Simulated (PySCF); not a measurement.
# Run report: C₃H₃IN₂, geometry relaxation

C₃H₃IN₂ (2-Iodoimidazole), SMILES Ic1ncc[nH]1, computed with PBE0-D3(BJ)/def2-SVP geometry optimisation, gas phase (PySCF 2.14.0).

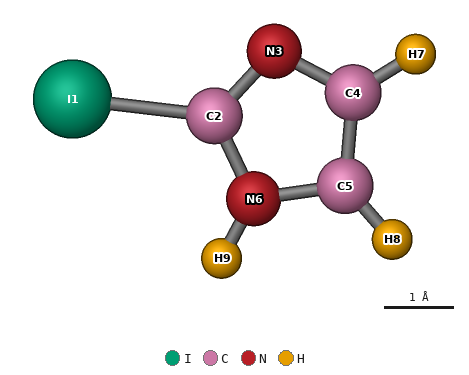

*The structure as given in the input (ball-and-stick view, seen on its broad side; atoms are numbered from 1 in the order of the input).*

Bond lengths as drawn: C–C 1.38 Å, C–H 1.05 to 1.09 Å, C–I 2.10 Å, C–N 1.31 to 1.36 Å and H–N 1.00 Å.

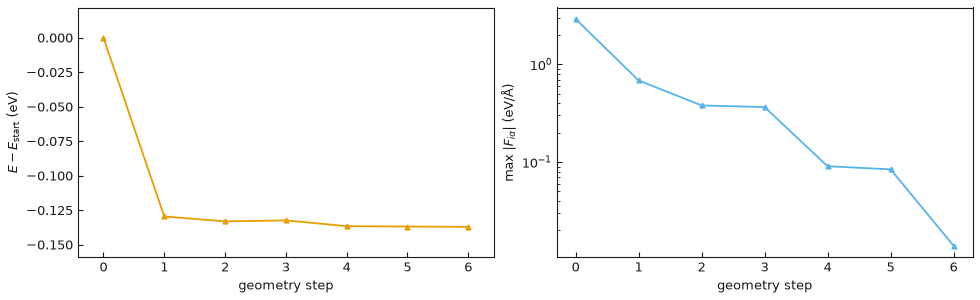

*Progress of the relaxation, step by step (steps are counted from 0).*

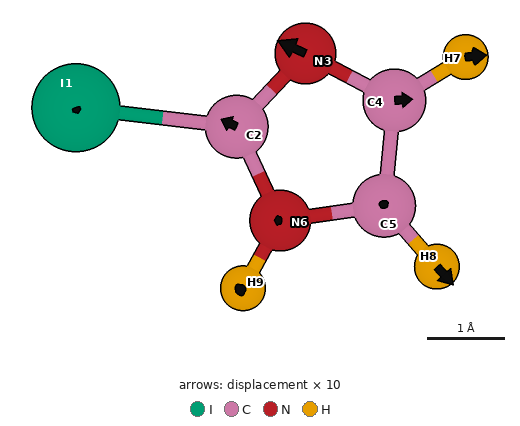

*The starting structure with the displacements as black arrows, magnified 10 times (ball-and-stick view, seen at a tilt). The two geometries are laid on each other by the best rigid fit.*

The largest move after the best rigid fit is that of N3, 0.041 Å. Largest moves by element: N 0.041 Å, H 0.034 Å, C 0.025 Å, I 0.009 Å. Among the contacts that change: N3–C4 1.307 → 1.369 Å, C5–H8 1.047 → 1.087 Å, I1–C2 2.104 → 2.077 Å, C2–N6 1.346 → 1.360 Å. After 6 geometry steps the energy has fallen by 0.137 eV. Largest force component: 2.9 eV/Å at the start, 0.014 eV/Å at the end. (Atoms are counted from 1 in the order of the input.)

These pictures come from the run below.

Input file
```
{"job": {"xc": "PBE0", "basis": "def2-SVP", "d3": "d3bj", "grid": 1, "maxiter": 30, "shake": 0.01, "kind": "geom"}, "charge": 0, "multiplicity": 1}
I      3.150320     0.135380     0.269210
C      1.054350     0.237280     0.118290
N      0.317570     1.308480     0.247190
C     -0.914030     0.903400     0.081950
C     -0.989480    -0.447900    -0.167380
N      0.312010    -0.856280    -0.135110
H     -1.742450     1.601870     0.149870
H     -1.785160    -1.106150    -0.342500
H      0.654700    -1.793230    -0.255260
```

The first line tells a small driver script what to run in PySCF; the rest is the geometry in Å.

Launch command:
```bash
OMP_NUM_THREADS=2 python <driver script> task.json out
```

The program's output
```
step   0  E = -522.91004026  max force = 0.056942
step   1  E = -522.91480007  max force = 0.013323
step   2  E = -522.91493056  max force = 0.007385
step   3  E = -522.91490463  max force = 0.007110
step   4  E = -522.91505777  max force = 0.001761
step   5  E = -522.91506885  max force = 0.001638
step   6  E = -522.91507600  max force = 0.000271
optimisation converged
```

Trajectory as extended XYZ (Å, eV, eV/Å), 7 frames, from step=0 to step=6
```
9
Properties=species:S:1:pos:R:3:forces:R:3 step=0 energy=-14229.10696
I     3.1503    0.1354    0.2692   -0.4569   0.0324  -0.0349
C     1.0543    0.2373    0.1183    1.0199   0.3607   0.1280
N     0.3176    1.3085    0.2472    2.8370   0.6230   0.3672
C    -0.9140    0.9034    0.0819   -2.9281  -0.4389  -0.3306
C    -0.9895   -0.4479   -0.1674    0.9357   0.8564   0.2711
N     0.3120   -0.8563   -0.1351   -0.0723  -0.2066  -0.0363
H    -1.7425    1.6019    0.1499   -0.2298   0.0611  -0.0313
H    -1.7852   -1.1061   -0.3425   -1.2480  -0.9954  -0.2710
H     0.6547   -1.7932   -0.2553    0.1426  -0.2927  -0.0623
9
Properties=species:S:1:pos:R:3:forces:R:3 step=1 energy=-14229.23648
I     2.6534   -0.0573    0.5636   -0.0066  -0.0052   0.0052
C     0.5811    0.0450    0.4401   -0.0132  -0.1126  -0.0337
N    -0.1400    1.1144    0.5724   -0.5823   0.0544  -0.0443
C    -1.4492    0.6947    0.4006    0.6851   0.2442   0.1062
C    -1.4799   -0.6523    0.1646   -0.2827  -0.4099  -0.0891
N    -0.1701   -1.0627    0.1906    0.0265  -0.0038   0.0151
H    -2.2832    1.3896    0.4594   -0.0216   0.0417   0.0048
H    -2.3058   -1.3476   -0.0163    0.2143   0.1625   0.0418
H     0.1789   -2.0037    0.0605   -0.0195   0.0287  -0.0061
9
Properties=species:S:1:pos:R:3:forces:R:3 step=2 energy=-14229.24003
I     2.6484   -0.0563    0.5657    0.0058  -0.0089  -0.0004
C     0.5770    0.0480    0.4374    0.1121  -0.1812  -0.0408
N    -0.1420    1.1209    0.5697   -0.3798  -0.1736  -0.0433
C    -1.4383    0.6904    0.4020    0.0002   0.3231   0.0447
C    -1.4861   -0.6602    0.1642    0.1526   0.0837   0.0323
N    -0.1736   -1.0608    0.1899    0.0886  -0.0717   0.0077
H    -2.2709    1.3888    0.4623   -0.0327   0.0016  -0.0026
H    -2.3074   -1.3506   -0.0146    0.0332   0.0271   0.0076
H     0.1781   -1.9999    0.0588    0.0199  -0.0002  -0.0052
9
Properties=species:S:1:pos:R:3:forces:R:3 step=3 energy=-14229.23933
I     2.6435   -0.0548    0.5664    0.0124   0.0041  -0.0027
C     0.5721    0.0418    0.4327    0.2355   0.0654   0.0235
N    -0.1516    1.1163    0.5664    0.1848  -0.1123   0.0050
C    -1.4418    0.6991    0.4044   -0.0520  -0.1875  -0.0495
C    -1.4778   -0.6563    0.1678   -0.0591   0.0776   0.0092
N    -0.1698   -1.0714    0.1879   -0.1451   0.3656   0.0629
H    -2.2757    1.3984    0.4649    0.0038  -0.0602  -0.0078
H    -2.2940   -1.3426   -0.0091   -0.1873  -0.1402  -0.0358
H     0.1802   -2.0103    0.0541    0.0070  -0.0125  -0.0049
9
Properties=species:S:1:pos:R:3:forces:R:3 step=4 energy=-14229.24349
I     2.6481   -0.0612    0.5653   -0.0083   0.0170  -0.0017
C     0.5769    0.0450    0.4336    0.0460   0.0160   0.0026
N    -0.1504    1.1159    0.5667    0.0721  -0.0153   0.0118
C    -1.4426    0.6965    0.4039    0.0026  -0.0444  -0.0193
C    -1.4814   -0.6572    0.1674    0.0415   0.0676   0.0141
N    -0.1706   -1.0640    0.1891   -0.0696   0.0805   0.0187
H    -2.2768    1.3948    0.4642    0.0025  -0.0331  -0.0031
H    -2.2985   -1.3469   -0.0102   -0.0906  -0.0736  -0.0174
H     0.1804   -2.0027    0.0554    0.0037  -0.0147  -0.0057
9
Properties=species:S:1:pos:R:3:forces:R:3 step=5 energy=-14229.24379
I     2.6486   -0.0537    0.5629    0.0124  -0.0110  -0.0015
C     0.5780    0.0434    0.4343    0.0521  -0.0296   0.0082
N    -0.1455    1.1152    0.5693   -0.0842  -0.0239  -0.0243
C    -1.4396    0.6955    0.4036    0.0116   0.0516   0.0176
C    -1.4828   -0.6568    0.1674   -0.0155  -0.0248  -0.0089
N    -0.1725   -1.0643    0.1901    0.0096   0.0054   0.0034
H    -2.2740    1.3922    0.4636   -0.0112   0.0022   0.0016
H    -2.3043   -1.3472   -0.0109    0.0243   0.0220   0.0066
H     0.1771   -2.0040    0.0553    0.0008   0.0081  -0.0027
9
Properties=species:S:1:pos:R:3:forces:R:3 step=6 energy=-14229.24399
I     2.6500   -0.0575    0.5618   -0.0043   0.0011  -0.0015
C     0.5789    0.0439    0.4340   -0.0060   0.0009  -0.0044
N    -0.1471    1.1150    0.5674   -0.0051   0.0066   0.0057
C    -1.4407    0.6962    0.4042    0.0139   0.0058  -0.0022
C    -1.4826   -0.6566    0.1680    0.0020  -0.0051  -0.0002
N    -0.1721   -1.0632    0.1902   -0.0020  -0.0120   0.0021
H    -2.2759    1.3922    0.4650   -0.0014   0.0002   0.0003
H    -2.3031   -1.3472   -0.0097    0.0036   0.0022   0.0024
H     0.1777   -2.0026    0.0547   -0.0006   0.0003  -0.0023
```

Summary

```json
{"quantity": "outcome", "value": "converged"}
{"quantity": "total energy", "value": "−522.915076 hartree"}
{"quantity": "dipole moment", "value": "3.62 D"}
{"quantity": "point group", "value": "Cs"}
{"quantity": "hardware", "value": "2 CPU threads, shared host"}
{"quantity": "wall time", "value": "24 s (CPU time 35 s)"}
{"quantity": "peak memory", "value": "0.49 GiB"}
```

Hardware: 2 threads of Arm Neoverse V2. The machine was shared with other jobs.
